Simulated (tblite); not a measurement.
Run report: C7H10Ge, geometry relaxation

The run: geometry relaxation of C7H10Ge, SMILES C#[C][Ge@H]([CH]=C)[CH2]C=C. Method and program: GFN2-xTB geometry optimisation, gas phase (tblite 0.8.0).

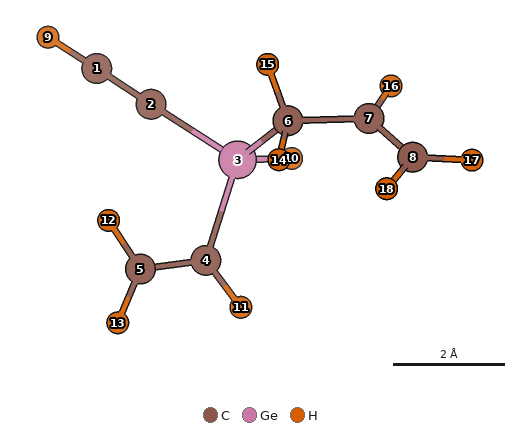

Fig. 1: The input geometry (ball-and-stick view, seen at a tilt; atoms are numbered from 1 in the order of the input). Sticks mark near contacts. Bond lengths as drawn: C–C 1.20 to 1.49 Å, C–Ge 1.90 to 1.94 Å, C–H 1.07 to 1.12 Å and Ge–H 1.53 Å.

### Input
```
{"job": {"xc": "GFN2-xTB", "basis": "xTB", "kind": "relax"}, "charge": 0, "multiplicity": 1}
C     -1.640200     3.197700    -0.019500
C     -1.121900     2.149600    -0.285500
Ge    -0.277800     0.488200    -0.669300
C     -1.660000    -0.866000    -0.624700
C     -2.636200    -0.699400     0.274600
C      1.097500     0.078000     0.623300
C      2.304000    -0.433500    -0.090900
C      2.722700    -1.657800     0.222000
H     -2.116100     4.133000     0.198500
H      0.366900     0.520700    -2.059500
H     -1.618700    -1.734900    -1.283600
H     -2.618000     0.178400     0.899300
H     -3.452500    -1.400400     0.387300
H      0.722000    -0.737600     1.261600
H      1.370000     0.966500     1.242600
H      2.817200     0.176400    -0.819100
H      3.576700    -2.136900    -0.232000
H      2.155800    -2.215700     0.963300
```

The first line tells a small driver script what to run in tblite; the rest is the geometry in Å.

Run on 1 CPU thread, shared host.

Run as:
```bash
OMP_NUM_THREADS=1 python <driver script> task.json out
```

### The program's output
```
step      E/eV     max force
  0    -594.01982    1.249
  1    -594.06620    1.693
  2    -594.09221    1.451
  3    -594.11121    0.710
  4    -594.12782    0.300
  5    -594.15030    0.359
  6    -594.16926    0.546
  7    -594.18423    0.421
  8    -594.19831    0.362
  9    -594.21147    0.305
 10    -594.22101    0.212
 11    -594.22586    0.189
 12    -594.23013    0.161
 13    -594.23417    0.160
 14    -594.23767    0.148
 15    -594.23961    0.087
 16    -594.24063    0.089
 17    -594.24163    0.096
 18    -594.24286    0.093
 19    -594.24412    0.091
 20    -594.24530    0.096
 21    -594.24655    0.128
 22    -594.24796    0.134
 23    -594.24917    0.087
 24    -594.24988    0.060
 25    -594.25036    0.060
 26    -594.25102    0.091
 27    -594.25220    0.125
 28    -594.25389    0.144
 29    -594.25550    0.126
 30    -594.25652    0.060
 31    -594.25721    0.069
 32    -594.25797    0.084
 33    -594.25883    0.096
 34    -594.25951    0.078
 35    -594.25992    0.052
 36    -594.26023    0.050
 37    -594.26060    0.064
 38    -594.26105    0.083
 39    -594.26149    0.067
 40    -594.26182    0.041
 41    -594.26210    0.044
 42    -594.26241    0.067
 43    -594.26282    0.084
 44    -594.26331    0.070
 45    -594.26382    0.069
 46    -594.26433    0.061
 47    -594.26491    0.071
 48    -594.26563    0.085
 49    -594.26649    0.066
 50    -594.26738    0.083
 51    -594.26824    0.074
 52    -594.26915    0.095
 53    -594.27012    0.092
 54    -594.27088    0.055
 55    -594.27131    0.041
 56    -594.27157    0.039
 57    -594.27186    0.055
 58    -594.27226    0.065
 59    -594.27277    0.067
 60    -594.27332    0.056
 61    -594.27379    0.053
 62    -594.27405    0.037
 63    -594.27439    0.044
 64    -594.27494    0.090
 65    -594.27554    0.265
 66    -594.27661    0.160
 67    -594.27774    0.125
 68    -594.27861    0.089
 69    -594.27903    0.090
 70    -594.27983    0.104
 71    -594.28155    0.180
 72    -594.28334    0.155
 73    -594.28465    0.085
 74    -594.28572    0.104
 75    -594.28658    0.169
 76    -594.28738    0.137
 77    -594.28808    0.067
 78    -594.28862    0.071
 79    -594.28899    0.059
 80    -594.28931    0.049
 81    -594.28961    0.046
 82    -594.29002    0.070
 83    -594.29039    0.061
 84    -594.29068    0.054
 85    -594.29095    0.049
 86    -594.29129    0.048
 87    -594.29173    0.077
 88    -594.29214    0.079
 89    -594.29255    0.052
 90    -594.29284    0.033
 91    -594.29309    0.038
 92    -594.29341    0.061
 93    -594.29359    0.057
 94    -594.29410    0.062
 95    -594.29435    0.058
 96    -594.29473    0.068
 97    -594.29490    0.039
 98    -594.29528    0.037
 99    -594.29572    0.040
100    -594.29608    0.047
101    -594.29654    0.040
102    -594.29701    0.034
103    -594.29745    0.035
104    -594.29775    0.043
105    -594.29801    0.039
106    -594.29814    0.074
107    -594.29849    0.037
108    -594.29872    0.025
109    -594.29897    0.026
110    -594.29917    0.034
111    -594.29944    0.044
112    -594.29970    0.045
113    -594.29994    0.030
114    -594.30016    0.029
115    -594.30039    0.033
116    -594.30066    0.041
117    -594.30101    0.045
118    -594.30141    0.043
119    -594.30178    0.037
120    -594.30207    0.045
121    -594.30225    0.046
122    -594.30245    0.036
123    -594.30263    0.028
124    -594.30277    0.022
125    -594.30287    0.018
126    -594.30295    0.021
127    -594.30303    0.023
128    -594.30311    0.044
129    -594.30317    0.017
130    -594.30321    0.013
131    -594.30324    0.014
132    -594.30328    0.014
133    -594.30335    0.019
134    -594.30345    0.026
135    -594.30359    0.028
136    -594.30377    0.033
137    -594.30400    0.043
138    -594.30432    0.055
139    -594.30475    0.064
140    -594.30525    0.074
141    -594.30569    0.065
142    -594.30599    0.036
143    -594.30620    0.025
144    -594.30637    0.034
145    -594.30654    0.056
146    -594.30676    0.064
147    -594.30709    0.051
148    -594.30760    0.039
149    -594.30786    0.041
150    -594.30808    0.057
151    -594.30840    0.044
152    -594.30870    0.033
153    -594.30926    0.034
154    -594.30951    0.036
155    -594.30969    0.041
156    -594.30989    0.031
157    -594.31003    0.023
158    -594.31020    0.025
159    -594.31027    0.025
160    -594.31033    0.019
161    -594.31037    0.011
162    -594.31039    0.009
163    -594.31040    0.007
164    -594.31041    0.007
165    -594.31042    0.006
166    -594.31043    0.006
167    -594.31044    0.005
168    -594.31044    0.006
169    -594.31044    0.007
170    -594.31045    0.005
171    -594.31045    0.004
172    -594.31046    0.004
173    -594.31046    0.004
174    -594.31046    0.005
175    -594.31047    0.004
176    -594.31047    0.004
177    -594.31047    0.004
178    -594.31048    0.006
179    -594.31048    0.006
180    -594.31049    0.006
181    -594.31050    0.008
182    -594.31051    0.010
183    -594.31053    0.010
184    -594.31055    0.013
185    -594.31057    0.011
186    -594.31061    0.011
187    -594.31064    0.013
188    -594.31066    0.012
189    -594.31069    0.017
190    -594.31071    0.022
191    -594.31073    0.013
192    -594.31074    0.009
193    -594.31075    0.009
194    -594.31076    0.010
195    -594.31077    0.013
196    -594.31079    0.009
197    -594.31079    0.007
198    -594.31080    0.006
199    -594.31080    0.005
200    -594.31080    0.005
201    -594.31080    0.003
202    -594.31081    0.002
```

### Trajectory as extended XYZ (Å, eV, eV/Å), 6 of the 12 frames kept, from step=0 to step=202
```
18
Properties=species:S:1:pos:R:3:forces:R:3 step=0 energy=-594.01982
C    -1.6402    3.1977   -0.0195   -0.4580   0.8920   0.1910
C    -1.1219    2.1496   -0.2855    0.1870  -0.1820  -0.1320
Ge   -0.2778    0.4882   -0.6693   -0.2560   0.2540  -1.0670
C    -1.6600   -0.8660   -0.6247   -0.7440  -0.1330   0.4580
C    -2.6362   -0.6994    0.2746    0.4780  -0.4480  -0.7590
C     1.0975    0.0780    0.6233    0.8010   0.3630   0.6380
C     2.3040   -0.4335   -0.0909    0.1720  -0.9920   0.7390
C     2.7227   -1.6578    0.2220   -0.1150   0.3110  -0.2350
H    -2.1161    4.1330    0.1985    0.2900  -0.5650  -0.1070
H     0.3669    0.5207   -2.0595   -0.1710   0.1700   0.1750
H    -1.6187   -1.7349   -1.2836   -0.1150   0.2620   0.2650
H    -2.6180    0.1784    0.8993   -0.2060  -0.0340   0.0880
H    -3.4525   -1.4004    0.3873    0.0570   0.1010   0.0970
H     0.7220   -0.7376    1.2616    0.1530   0.5270   0.0840
H     1.3700    0.9665    1.2426   -0.2590  -0.6060  -0.3170
H     2.8172    0.1764   -0.8191   -0.1070   0.1010   0.0620
H     3.5767   -2.1369   -0.2320   -0.0890   0.0440   0.0540
H     2.1558   -2.2157    0.9633    0.3810  -0.0670  -0.2330
18
Properties=species:S:1:pos:R:3:forces:R:3 step=36 energy=-594.26023
C    -1.6082    3.2438   -0.0173    0.0040  -0.0140   0.0130
C    -1.0987    2.1855   -0.2764    0.0030  -0.0110   0.0170
Ge   -0.3116    0.4927   -0.6774    0.0100  -0.0110  -0.0230
C    -1.7244   -0.8657   -0.5871    0.0030   0.0190   0.0120
C    -2.7536   -0.7737    0.2386    0.0200  -0.0040  -0.0150
C     1.1815    0.1435    0.6221    0.0290  -0.0130  -0.0050
C     2.3650   -0.4933   -0.0094    0.0360  -0.0170   0.0200
C     2.7555   -1.7375    0.2086    0.0000   0.0230   0.0200
H    -2.0550    4.1710    0.2052    0.0000   0.0180   0.0010
H     0.2169    0.6001   -2.0935    0.0080  -0.0100   0.0120
H    -1.6329   -1.7272   -1.2356    0.0150  -0.0090   0.0130
H    -2.8698    0.0766    0.8938   -0.0090   0.0000  -0.0140
H    -3.5243   -1.5279    0.2977   -0.0020  -0.0060  -0.0010
H     0.7972   -0.4855    1.4254   -0.0310   0.0040   0.0070
H     1.4686    1.1045    1.0516   -0.0100   0.0320  -0.0070
H     2.9318    0.1402   -0.6817   -0.0300  -0.0050  -0.0180
H     3.6349   -2.1518   -0.2560   -0.0430   0.0050  -0.0250
H     2.2184   -2.3892    0.8794   -0.0060   0.0010  -0.0060
18
Properties=species:S:1:pos:R:3:forces:R:3 step=73 energy=-594.28465
C    -1.6015    3.2786    0.1164   -0.0190   0.0000   0.0110
C    -1.1429    2.2063   -0.1780    0.0180  -0.0210  -0.0050
Ge   -0.3077    0.5470   -0.6208    0.0160   0.0080  -0.0210
C    -1.5831   -0.9325   -0.4750    0.0130   0.0440  -0.0720
C    -2.7734   -0.8422    0.0933    0.0320  -0.0230   0.0710
C     1.2539    0.2683    0.6033    0.0280  -0.0100  -0.0140
C     2.3223   -0.5174   -0.0616    0.0230  -0.0660   0.0090
C     2.5991   -1.7853    0.1934   -0.0090   0.0170  -0.0400
H    -2.0172    4.2135    0.3677   -0.0100  -0.0090  -0.0010
H     0.1989    0.6885   -2.0444   -0.0510  -0.0080   0.0220
H    -1.2566   -1.8836   -0.8779    0.0120   0.0100   0.0170
H    -3.1325    0.0871    0.5106    0.0140  -0.0200  -0.0420
H    -3.4302   -1.6951    0.1846   -0.0420   0.0290  -0.0110
H     0.8983   -0.2354    1.5020    0.0170   0.0030   0.0240
H     1.6419    1.2475    0.8828   -0.0280   0.0570   0.0410
H     2.8849    0.0243   -0.8148   -0.0170  -0.0670   0.0160
H     3.3792   -2.3126   -0.3300   -0.0050   0.0030   0.0150
H     2.0578   -2.3507    0.9369    0.0080   0.0520  -0.0190
18
Properties=species:S:1:pos:R:3:forces:R:3 step=128 energy=-594.30311
C    -1.7879    3.1709    0.2843   -0.0170   0.0390   0.0130
C    -1.1776    2.1964   -0.0679    0.0100  -0.0210  -0.0080
Ge   -0.2427    0.6198   -0.6000    0.0060  -0.0030   0.0120
C    -1.4594   -0.9025   -0.4319   -0.0150  -0.0100  -0.0050
C    -2.7175   -0.7949   -0.0382    0.0090   0.0050   0.0020
C     1.4007    0.3703    0.5186    0.0040  -0.0100  -0.0080
C     2.3139   -0.6103   -0.1216    0.0090   0.0000   0.0040
C     2.4703   -1.8627    0.2716   -0.0010   0.0080   0.0020
H    -2.3195    4.0304    0.5828    0.0120  -0.0080   0.0010
H     0.1558    0.8258   -2.0471    0.0040   0.0060   0.0000
H    -1.0522   -1.8789   -0.6648   -0.0050   0.0130  -0.0050
H    -3.1454    0.1663    0.2050    0.0100  -0.0170  -0.0050
H    -3.3737   -1.6475    0.0580    0.0060  -0.0060   0.0030
H     1.0958    0.0283    1.5084   -0.0030   0.0070  -0.0060
H     1.8937    1.3380    0.6258   -0.0060  -0.0060  -0.0080
H     2.8569   -0.2435   -0.9851   -0.0150  -0.0070   0.0040
H     3.1331   -2.5420   -0.2370    0.0030   0.0020  -0.0010
H     1.9469   -2.2577    1.1275   -0.0110   0.0080   0.0060
18
Properties=species:S:1:pos:R:3:forces:R:3 step=165 energy=-594.31042
C    -1.7752    3.1553    0.4356   -0.0030   0.0030   0.0000
C    -1.1904    2.2053   -0.0141    0.0000   0.0010  -0.0010
Ge   -0.2490    0.6813   -0.6717   -0.0040  -0.0040  -0.0010
C    -1.4085   -0.8907   -0.5730    0.0040   0.0040  -0.0010
C    -2.6320   -0.8775   -0.0717    0.0050  -0.0010   0.0030
C     1.4231    0.4380    0.4002    0.0000  -0.0020   0.0000
C     2.2400   -0.6793   -0.1353    0.0040   0.0000   0.0010
C     2.3675   -1.8591    0.4465   -0.0020  -0.0020  -0.0010
H    -2.2893    3.9919    0.8174    0.0010  -0.0040  -0.0020
H     0.1082    0.9792   -2.1142    0.0000   0.0040  -0.0020
H    -0.9910   -1.8192   -0.9420    0.0000   0.0000  -0.0010
H    -3.0696    0.0336    0.3064   -0.0040   0.0030   0.0010
H    -3.2484   -1.7628   -0.0168    0.0000  -0.0020   0.0010
H     1.1418    0.2485    1.4368   -0.0010   0.0040   0.0040
H     1.9838    1.3737    0.3623    0.0020  -0.0010   0.0010
H     2.7331   -0.4844   -1.0804    0.0010  -0.0020   0.0010
H     2.9601   -2.6483    0.0158   -0.0020   0.0010  -0.0010
H     1.8870   -2.0792    1.3866    0.0000  -0.0010  -0.0020
18
Properties=species:S:1:pos:R:3:forces:R:3 step=202 energy=-594.31081
C    -1.7900    3.1608    0.4173   -0.0010  -0.0010   0.0020
C    -1.1927    2.2139   -0.0228    0.0010  -0.0010   0.0000
Ge   -0.2402    0.6949   -0.6761    0.0000  -0.0010  -0.0020
C    -1.3896   -0.8841   -0.5818    0.0020   0.0010   0.0010
C    -2.5977   -0.8901   -0.0444   -0.0010  -0.0010   0.0010
C     1.4266    0.4458    0.4039    0.0000   0.0000   0.0000
C     2.2343   -0.6790   -0.1301    0.0000   0.0000   0.0000
C     2.3273   -1.8693    0.4369    0.0000  -0.0010   0.0000
H    -2.3146    3.9937    0.7922    0.0010   0.0000   0.0000
H     0.1222    0.9975   -2.1164    0.0000   0.0000   0.0000
H    -0.9766   -1.8025   -0.9801    0.0000   0.0010   0.0000
H    -3.0318    0.0100    0.3633    0.0000   0.0020   0.0000
H    -3.2056   -1.7812    0.0112   -0.0010  -0.0010   0.0000
H     1.1379    0.2581    1.4388   -0.0010   0.0010   0.0000
H     1.9955    1.3764    0.3693    0.0000   0.0000   0.0000
H     2.7486   -0.4817   -1.0633    0.0010   0.0000   0.0010
H     2.9124   -2.6639    0.0058    0.0000   0.0010   0.0000
H     1.8251   -2.0931    1.3646   -0.0010   0.0000  -0.0010
```

### Results in brief

| quantity | value |
| --- | --- |
| outcome | converged |
| total energy | −594.3108 eV |
| wall time | 2.2 s |
| peak memory | 0.19 GiB |

Hardware: one thread of Arm Neoverse N1. The machine was shared with other jobs.
